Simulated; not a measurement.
# Gap against volume in rock-salt LiCl, displaced supercell (64 atoms)

The cell holds 64 atoms: 32 Li and 32 Cl. Its edges and angles: a = 10.324 Å, b = 10.325 Å, c = 10.324 Å, α = 90.0°, β = 90.0°, γ = 90.0°. It derives from LiCl (rock-salt), repeated 2×2×2. The starting structure: Rock-salt LiCl (a = 5.14 Å), 2 x 2 x 2 conventional cells, isotropic strain -2 %; every coordinate displaced by a Gaussian of 0.07 Å.

Calculated with an electronic-structure code: Kohn-Sham DFT, PBE, PAW (set soft_2), plane waves; cutoff 420 eV, Γ point, fixed occupations. The relaxed cell was scaled evenly and the atoms were relaxed at each volume. The gap is that between the highest filled and the lowest empty Kohn-Sham level on the run's k-points.

| volume (Å³/atom) | gap (eV) |
| --- | --- |
| 15.476 | 6.817 |
| 16.164 | 6.576 |
| 16.680 | ? |
| 17.196 | 6.215 |
| 17.712 | 6.055 |
| 18.227 | 5.905 |

Task: Fit a straight line in ln V to the rows given and interpolate to the withheld row.

**Working.**

A volume deformation potential makes the spacing linear in u = ln(V/V0), with V0 = 17.196 Å³ the relaxed volume; v is the spacing.

```
u = ln(V/V0)  v (eV)
   -0.105361   6.817
  -0.0618748  6.5757
           0  6.2154
   0.0295582  6.0547
   0.0582685  5.9055
```

With n = 5: mean u = -0.0158818, mean v = 6.31366, Σ(u − ū)² = 0.017937, Σ(u − ū)(v − v̄) = -0.10068. Slope b = -0.10068 / 0.017937 = -5.6131; intercept a = v̄ − b ū = 6.2245.

At the withheld volume u = -0.03046, and v = a + b u.

Prediction at 16.680: 6.395 eV. The run gave 6.388 eV, so the fit is high by 0.0070 eV (0.11 % of the value).

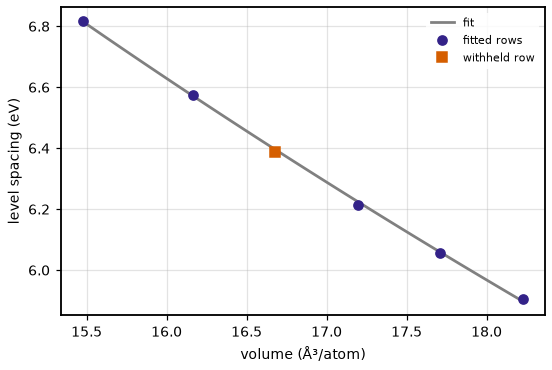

The fit, the rows that it rests on and the withheld row.

The slope, -5.61 eV, says that the spacing narrows on expansion. Among the rows given, the largest miss of the fit is at 17.196, by 0.0091 eV (1.00 % of the range of the table).

Limits: The table spans 16 % in volume, wide for a linear law. Semilocal functionals tend to put gaps under measured ones. Only the Γ point is sampled. The mesh needn't hold the band edges.

Wall times in the study that this comes from, which may hold more runs than are used here (PBE, LiCl, 64 atoms, k-mesh 1×1×1, cutoff 420 eV), all on 4 threads of Arm Neoverse V1, shared host:

| run | runs | wall time |
| --- | --- | --- |
| SCF and DOS | 1 | 10 s |
| relaxation of atoms | 5 | 13 to 16 s each |

[Logs are printed without paths, hosts, clocks, repeated set-up lines and the standing remarks that a program may print on its own settings, such as how far it seeks lower states.]

[Hosts, paths, dates, database ids (printed as entryN), source tags and the programs' standing remarks are cut or masked in the printed files.]
